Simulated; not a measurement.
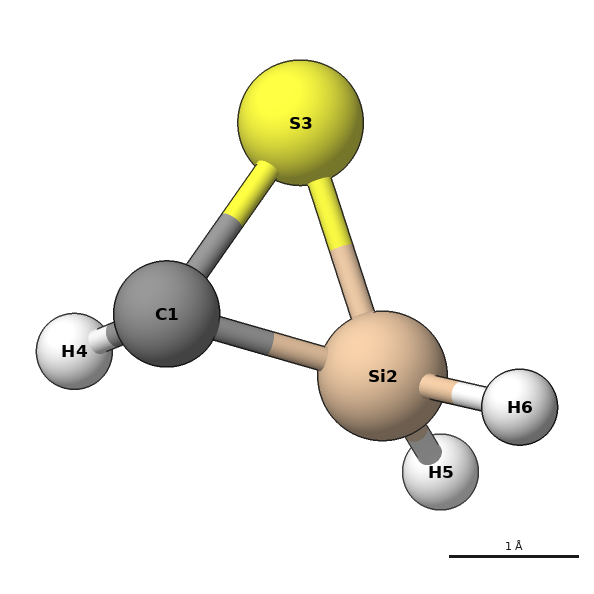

State: charge −1, singlet. The computed structure is the end point of a PBE0-D4/def2-TZVPD optimisation. No frequency run is at hand to confirm it as a minimum.

How are the neighbours of atom 1 arranged?

C1 has 3 neighbours (Si2 at 1.81, S3 at 1.99, H4 at 1.10 Å); the arrangement is trigonal pyramidal.

Which bond is the longest?

Si2–S3, 2.092 Å.

Run time: the PBE0-D4/def2-TZVPD relaxation behind this (6 atoms in its input) took 30 s (wall time) on 2 threads of Arm Neoverse V1. The host was shared, and the program was a development build.
